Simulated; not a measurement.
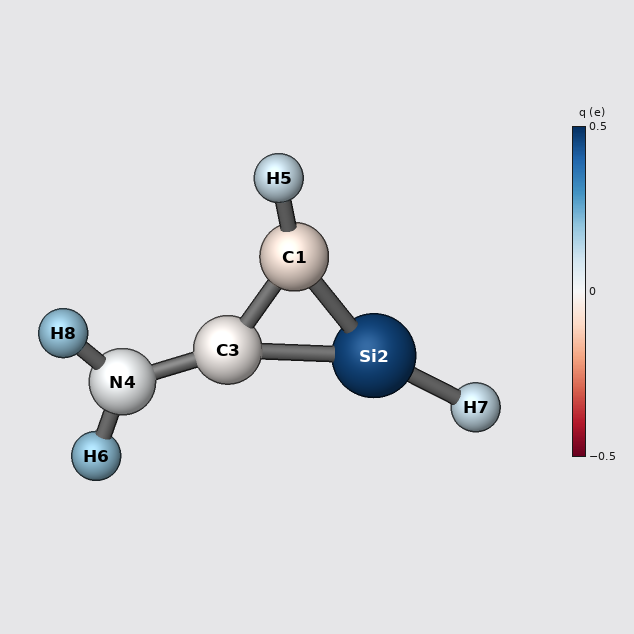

Atoms are coloured by their Mulliken charges. State: charge +1, singlet. Computed geometry: PBE-D4/def2-SVP optimisation. No frequency run is at hand to confirm it as a minimum. Level of theory: RKS PBE-D4/def2-SVP.

Which atom carries the highest charge (most positive or least negative)?

Answer. Si2 (0.46 e).

And the lowest?

Answer. C1 (−0.06 e).

List the Mulliken charges.

```
atom  value (e)
  C1      −0.06
 Si2       0.46
  C3      −0.02
  N4       0.01
  H5       0.11
  H6       0.20
  H7       0.11
  H8       0.19
```

Mulliken values depend strongly on the basis set and can even reverse the polarity of a bond.

Timing: the run behind this (8 atoms in its input) took 33 s of wall time on 2 threads of Intel Xeon Platinum 8259CL. The host was shared with other jobs. The program was a development build.
